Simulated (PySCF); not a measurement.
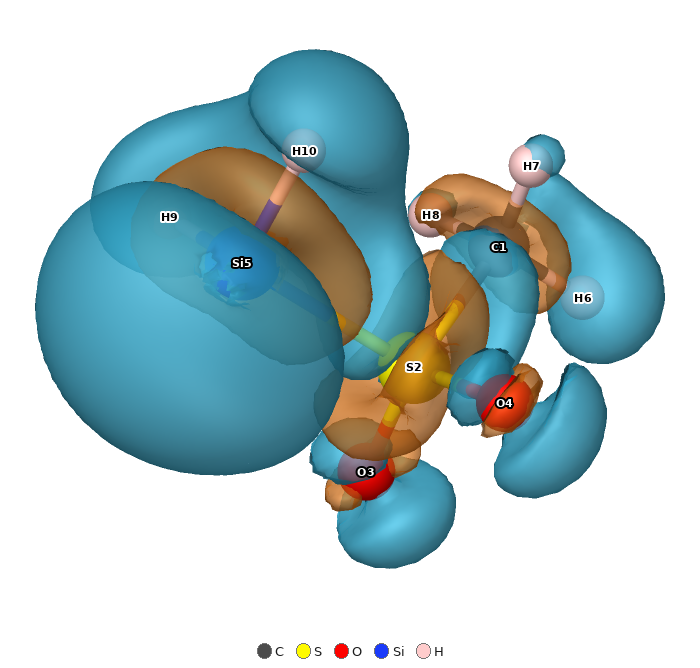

Figure 1: CH₅O₂SSi, doublet, SMILES `CS(=O)(=O)[SiH2]`. Fukui function f⁺ = ρ(N+1) − ρ(N) at fixed geometry, surfaces at ±0.01 e/Å³ (light blue positive, orange negative).

Computed with PySCF, BLYP/6-31+G*, geometry: GFN2-xTB. No frequency check shows the geometry to be a minimum. GFN2-xTB doesn't know the spin state, so this open-shell geometry is rough.

Question: Which atoms respond most to the addition of an electron?

Answer: f⁺ (Hirshfeld-condensed) is largest on Si5 (0.55); the vertical electron affinity is 2.23 eV (to the singlet anion, which needn't be its lowest state; the anion's highest orbital has positive energy, so this value and f⁺ depend on the basis). Condensed values hint at sites of nucleophilic attack but needn't mark the atom that reacts. Orbital relaxation makes it negative in places (0.16 e in all).

```
atom     f⁺  charge
  C1  +0.05   −0.08
  S2  +0.05   +0.39
  O3  +0.06   −0.33
  O4  +0.06   −0.33
 Si5  +0.55   +0.29
  H6  +0.05   +0.07
  H7  +0.02   +0.05
  H8  +0.02   +0.05
  H9  +0.07   −0.06
 H10  +0.07   −0.06
```

The PySCF run behind this (10 atoms in its input) took 73 s of wall time on one thread of Arm Neoverse V1. The host was shared, so the time is rough.
